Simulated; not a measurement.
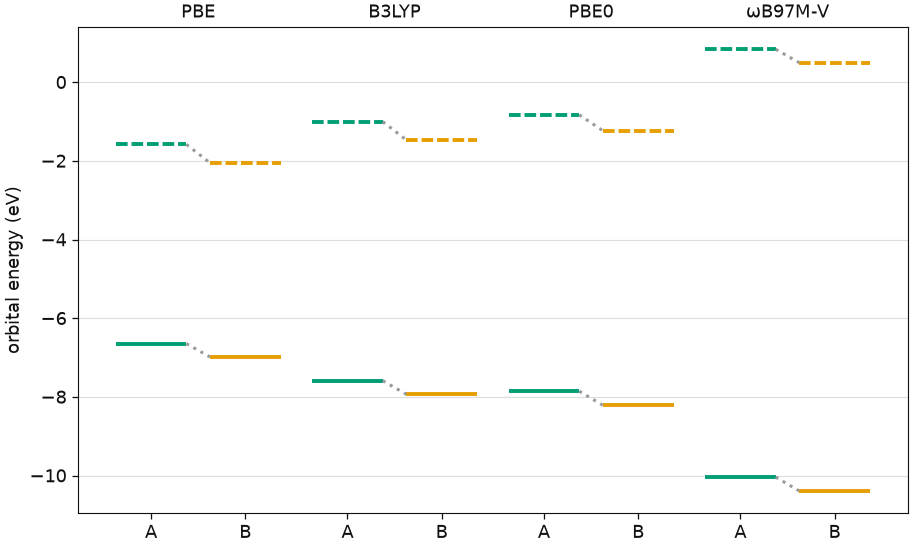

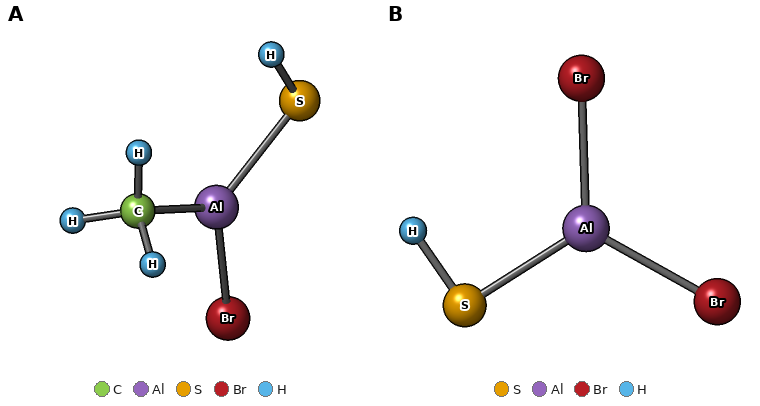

One change: A, CH₄AlBrS (SMILES [CH3][Al]([SH])[Br]), becomes B, AlHSBr₂ (SMILES [SH][Al]([Br])[Br]). CH₃ on Al is replaced by Br. HOMO (solid) and LUMO (dashed) computed in def2-TZVPP at PBE0-D4/def2-TZVP geometries, both minima by their frequencies, gas phase. Empty levels above zero depend strongly on the basis.

Question: What does the change do to HOMO and LUMO?

Answer: PBE: the HOMO falls by 0.34 eV, the LUMO falls by 0.47 eV, and the separation goes from 5.06 to 4.94 eV. B3LYP: the HOMO falls by 0.35 eV, the LUMO falls by 0.46 eV, and the separation goes from 6.58 to 6.47 eV. PBE0: the HOMO falls by 0.36 eV, the LUMO falls by 0.40 eV, and the separation goes from 7.03 to 6.98 eV. ωB97M-V: the HOMO falls by 0.35 eV, the LUMO falls by 0.34 eV, and the separation goes from 10.88 to 10.89 eV.

Question: Do the functionals agree on the effect?

Answer: They agree on the direction for both levels; the HOMO shift lies between −0.36 and −0.34 eV and the LUMO shift between −0.47 and −0.34 eV, while the separations themselves differ by up to 6.0 eV between functionals.
